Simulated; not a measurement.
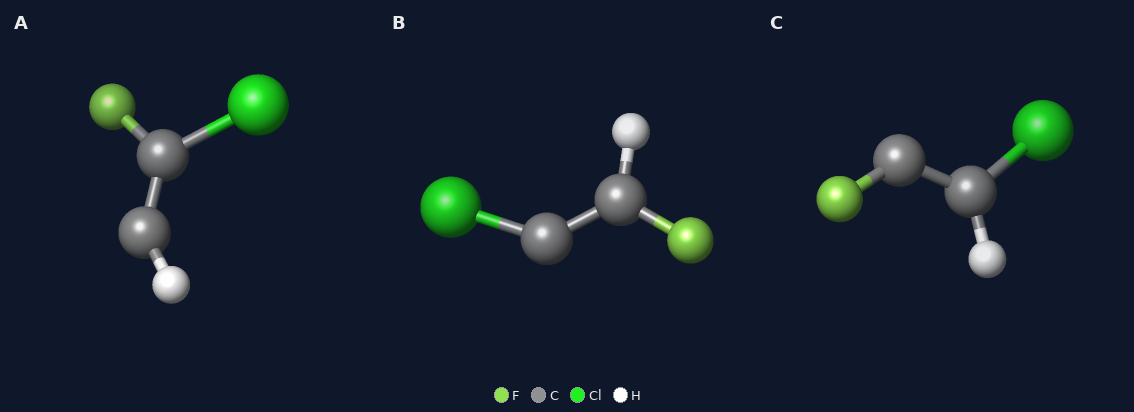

3 stationary structures of one formula. Charge 0, doublet. Geometries: PBE-D4/def2-SVP. Electronic energies: PBE-D4/def2-SVP, without zero-point energy. No frequency run is at hand to confirm each as a minimum.

Which is lowest in energy, and by how much?

Answer. B is lowest; A lies 0.061 eV above it (Cs), C lies 0.117 eV above it (Cs).

Time and hardware: 3 timed runs behind this (inputs of 5 atoms) needed 14 s to 6.5 min of wall time each, on 2 threads of Intel Xeon Platinum 8259CL. The hosts were shared, so the times are rough. The program was a development build.
